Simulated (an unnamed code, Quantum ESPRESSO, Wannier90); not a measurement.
# straight Nb chain, spacing 2.35 Å: Wannier functions and conductance, part 6 of 6

How many channels does the wire offer, and does a small Wannier basis get them right? The wire: straight Nb chain, spacing 2.35 Å.

Quantum ESPRESSO 7.5 and Wannier90 3.1.0; plane-wave DFT, PBE, PseudoDojo norm-conserving pseudopotentials; cross-check by the unnamed code with PAW datasets.

So far. Step 6 (Localisation, bands and conductance, with dis_win_max − …): The outer window must hold at least num_wann states at every k: widen it, with enough bands computed to fill it. Step 9 (Localisation, bands and conductance): Bands and channels are those of the Wannier model: bands that were not projected, and all outside the frozen window, are missing or only approximate.

### 13. Cross-check with the unnamed code

As a check, the same structure is run in the unnamed code.

Level of this step: plane-wave DFT, PBE, unnamed-code PAW (unnamed code).

System of this step: straight Nb chain, spacing 2.35 Å, 2 periods. The cell holds 2 atoms: 2 Nb. Cell: a = 8.000 Å, b = 8.000 Å, c = 4.700 Å, α = 90.0°, β = 90.0°, γ = 90.0°. Vacuum lies along a and b. The structure's axis is c.

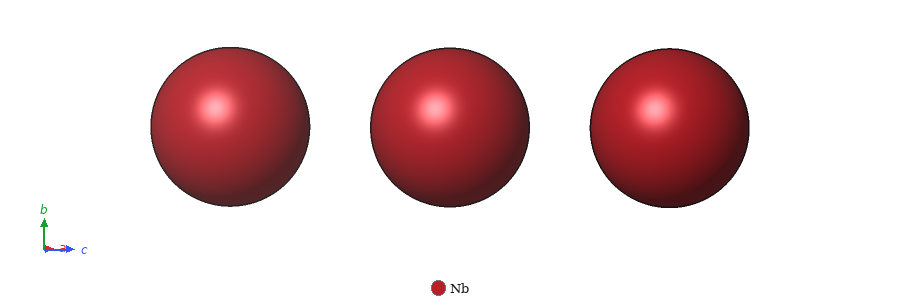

The cell of this step (niobium red). Some periodic images of atoms are drawn too.

Input file input.yaml:

```yaml
crystal:
  lattice:
    - [8.0, 0.0, 0.0]
    - [0.0, 8.0, 0.0]
    - [0.0, 0.0, 4.7]
  atoms:
    - { symbol: Nb, position: [0.0, 0.0, 0.0] }
    - { symbol: Nb, position: [0.0, 0.0, 0.5] }
kpoints:
  mp_grid: { grid: [1, 1, 16] }
hamiltonian:
  xc: pbe
scf:
  occupations: { method: fermi_dirac, width: 0.05 }
  convergence: { dr2_threshold: 1.0e-08 }
output:
  transmission:
    leads: [[0, 0]]
    e_range: [-4.0, 2.0]
    de: 0.05
    kmesh: [1, 1]
    reduced_basis: true
```

Launch:

```bash
$ dft run input.yaml --threads 4 --pin off --max-ram 12288MiB --backend cpu --events-out ev --progress --plain --runs-dir out
```

Numbers of over 12 decimals in the logs are rounded to 6 here.

Log:

```text
Engine: dft, x86_64-unknown-linux-gnu
Pseudopotentials: kind: paw
Pseudopotential: Nb, paw, valence charge 13, recommended cutoff 420 eV (normal), Nb.paw
Functional definition: PBE
  parameter kappa = 0.804
  parameter beta = 0.066725
  exchange = pbe_x(kappa = kappa, mu = beta*pi^2/3)
  correlation = pbe_c(beta = beta)
Crystal: 2 atoms, lattice volume = 300.800 Å³
Basis set: ecut = 420 eV, 5895 PW (Γ)
Bands: 17, of which v1, the nominal top of the filled ones, is band 13 counted from 1 (12 counted from 0)
Symmetry: 32 space group operations
Space group: P4/mmm (ITA 123), of the structure as read, at distance tolerance 6.7e-5 Å
k-points: 9 of 16
Non-local potential: Nb, projectors of the file, l = 0: 3, l = 1: 2, l = 2: 2, l = 3: 1
PAW form: soft (Blöchl's): semilocal exchange-correlation on the pseudo side does not see the compensation charge
PAW one-centre angular grid: Nb, 590 points (default); XC on 64 Gauss nodes
Initial density: superposition of atomic densities (neutral atoms: chi_scale 0, normalization atom), corrected by the library's trained network
Initial wavefunctions: pseudopotential atomic-orbital guess
Functional: x = pbe(κ = 0.804, μ = 0.219515), c = pbe(β = 0.066725)
SCF iter   1: F=—  HF=-9095.830272 eV  |F-HF|=—  |Δ(HF+E_count)|=         —  Δρ=8.12e-3  dr2=2.64e-1  ethr=1.77e-3  ⟨swp⟩=5.6  Hψ=776  notcnv=0
preconditioner: auto → LDOS  [metal: Δε(μ)=0.020 eV  Ē_g=2.196 eV  σ=0.050 eV  W_gap=0.10  n_scr=38 (ndim 8)  ℏωp=6.8 eV  f_vac=0.629  D(μ)=5.85/eV (n_scr^D=38)  β→1.0]
SCF iter   2: F=—  HF=-9095.824347 eV  |F-HF|=—  |Δ(HF+E_count)|=   5.93e-3  Δρ=6.15e-3  dr2=8.96e-2  ethr=1.02e-3  ⟨swp⟩=2.4  Hψ=366  notcnv=0
SCF iter   3: F=—  HF=-9095.798324 eV  |F-HF|=—  |Δ(HF+E_count)|=   2.60e-2  Δρ=7.78e-4  dr2=3.44e-3  ethr=3.44e-4  ⟨swp⟩=2.3  Hψ=300  notcnv=0
SCF iter   4: F=—  HF=-9095.798145 eV  |F-HF|=—  |Δ(HF+E_count)|=   1.79e-4  Δρ=2.36e-4  dr2=1.61e-4  ethr=1.32e-5  ⟨swp⟩=2.0  Hψ=234  notcnv=0
SCF iter   5: F=—  HF=-9095.798182 eV  |F-HF|=—  |Δ(HF+E_count)|=   3.69e-5  Δρ=1.19e-4  dr2=3.94e-5  ethr=6.20e-7  ⟨swp⟩=3.0  Hψ=284  notcnv=0
SCF iter   6: F=—  HF=-9095.798196 eV  |F-HF|=—  |Δ(HF+E_count)|=   1.41e-5  Δρ=3.61e-5  dr2=2.30e-6  ethr=1.51e-7  ⟨swp⟩=2.7  Hψ=248  notcnv=0
SCF iter   7: F=—  HF=-9095.798307 eV  |F-HF|=—  |Δ(HF+E_count)|=   1.11e-4  Δρ=6.81e-6  dr2=8.60e-8  ethr=8.86e-9  ⟨swp⟩=2.1  Hψ=209  notcnv=0
SCF iter   8: F=-9095.798307 eV  HF=-9095.798307 eV  |F-HF|=1.09e-8  |Δ(HF+E_count)|=   1.95e-7  Δρ=1.54e-6  dr2=5.35e-9  ethr=3.85e-11  ⟨swp⟩=4.4  Hψ=506  notcnv=0
SCF 1 converged in 8 iterations: F = -9095.798307 eV  dr2 = 5.35e-9
  greatest PAW one-centre occupation: 0.998 electrons in one spin orbital (limit 2), on the Nb atom at site 1 (counted from 0), in its partial waves of l = 0
transmission: 6 of 36 steps passed
transmission: 12 of 36 steps passed
[...]
transmission: 36 of 36 steps passed
SCF converged after 8 iterations
Free energy (F): -9095.798307 eV
Harris-Foulkes:  -9095.798307 eV  (|F-HF|=1.09e-8)
Internal energy: -9095.752842 eV  (E = F + TS)
E sigma→0 (E₀):  -9095.775574 eV
Entropy (-TS):   -0.045465 eV (-22.732 meV/atom)
Fermi energy:    -1.404007 eV
--- Per-component energies (eV) ---
  E_band       = -637.728670
  E_kinetic    = 786.995140
  E_local      = -5404.660275  (includes V_loc(G=0)·N_el)
  E_nonlocal   = 250.192116
  E_hartree    = 2181.891152
  E_xc         = -343.141824
  E_vxc        = -415.146163  (∫ρ·V_xc dr)
  E_paw        = -6149.830868  (= ΣΔE_a)
  E_vpaw       = -218.894657  (= ΣTr[D̂ρ^β])
  E_aug_tail   = 0.000014  (compensation charges beyond the density's cutoff)
  E_ewald      = -417.198298
  E_smearing   = -0.045465  (= −TS)
  E_closure    = 0.000000  (closes the sum)
  Σ components = -9095.798307   (vs F -9095.798307, Δ=0.00e0)
--- Band table (eV; the first three rows and the last of 9) ---
  k-point 0: bands = [... 9 lower, -3.8994, -3.8994, -2.8120, -1.7831, -1.7541, 0.5076, 0.5076, 0.5287]
  k-point 1: bands = [... 9 lower, -3.8587, -3.8587, -2.7879, -1.7659, -1.7371, 0.4959, 0.4959, 0.4986]
  k-point 2: bands = [... 9 lower, -3.7373, -3.7373, -2.7156, -1.7147, -1.6865, 0.4109, 0.4157, 0.4517]
  k-point 8: bands = [... 9 lower, -1.5713, -1.5713, -1.5713, -1.3022, -1.3022, -0.7873, -0.7873, -0.7697]
--- Transmission ---
  basis      : 561 plane waves across, 6 finite elements along
  points     : 1, standing for a mesh of 1 x 1
  energies   : 121 from -4.000000 to 2.000000 eV about the Fermi level, 0.050000 eV apart; the leads are filled to 0.000000 eV, and channels, transmission and decay are at 0.000000 eV
  crystal 0  : Nb2, at the sites [0, 0], period 4.7000 Å: whole cells are its period
    offset         : up to 0.0000 Å between an atom of the period and one for which it stands
    channels       : 6.000000e0 a spin
    conductance    : none, the energies end too early or step too widely for 300 K: set another output.transmission.e_range or a lower de, or, where they end at an eighth of basis.ecutwfc, a higher one
```

Run time: 15 s. Hardware: 4 threads of Intel Xeon 6975P-C (Granite Rapids), shared host; peak memory 0.74 GiB.

This step gave:

* free energy: -9095.7983 eV
* energy at zero smearing: -9095.7756 eV
* smearing term TS: 0.04546 eV
* Fermi energy: -1.404 eV
* symmetry operations: 32
* lead channels at the Fermi level, one spin: 6

Per spin. The open channels by energy, zero at the Fermi level:

| energy (eV) | open channels |
| --- | --- |
| -3.2500 | 0 |
| -3.0000 | 1 |
| -2.7500 | 1 |
| -2.5000 | 1 |
| -2.2500 | 3 |
| -2.0000 | 3 |
| -1.7500 | 3 |
| -1.5000 | 3 |
| -1.2500 | 4 |
| -1.0000 | 4 |
| -0.7500 | 4 |
| -0.5000 | 4 |
| -0.2500 | 6 |
| 0.0000 | 6 |
| 0.2500 | 6 |
| 0.5000 | 6 |
| 0.7500 | 6 |
| 1.0000 | 6 |
| 1.2500 | 6 |
| 1.5000 | 6 |
| 1.7500 | 6 |
| 2.0000 | 2 |

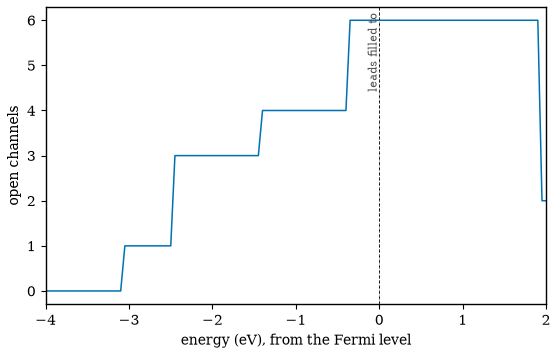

Open channels, plotted against energy.

### 14. The arithmetic

6 channels × 77.48 µS = 465 µS, a two-terminal resistance of 12.906/6 = 2.15 kΩ whatever the wire's length, as long as nothing scatters.

### 15. What came out

```
open channels at the Fermi level, per spin : 6
total spread                               : 15.2 Å²
gauge-invariant spread                     : 12.4 Å²
largest band misfit in the frozen window   : 0.0139 eV
channels at the Fermi level by unnamed     : 6
```

**Reading.** The wire offers 6 channels per spin at the Fermi level. Between -4 and 1.5 eV the channel count from Wannier functions equals that from the unnamed code's layer matching at 99 % of the energies; outside the frozen window the Wannier bands are not held to the plane-wave ones. Each plane-wave level in the frozen window has a Wannier level within 0.02 eV; this test doesn't see extra bands that a model may add. The wire is perfect, so the conductance only counts bands: each channel, with its partner of the other spin, carries G₀ = 2e²/h. It was run without spin polarisation, which was not tested.

[Logs are printed without paths, hosts, clocks, repeated set-up lines and the standing remarks that a program may print on its own settings, such as how far it seeks lower states.]

[Hosts, paths, dates, database ids (printed as entryN), source tags and the programs' standing remarks are cut or masked in the printed files.]

[Maps of the electrostatic potential energy from the unnamed code leave out the sawtooth potential of an applied field or a dipole correction, so their vacuum need not be flat; planar profiles and work functions include it.]
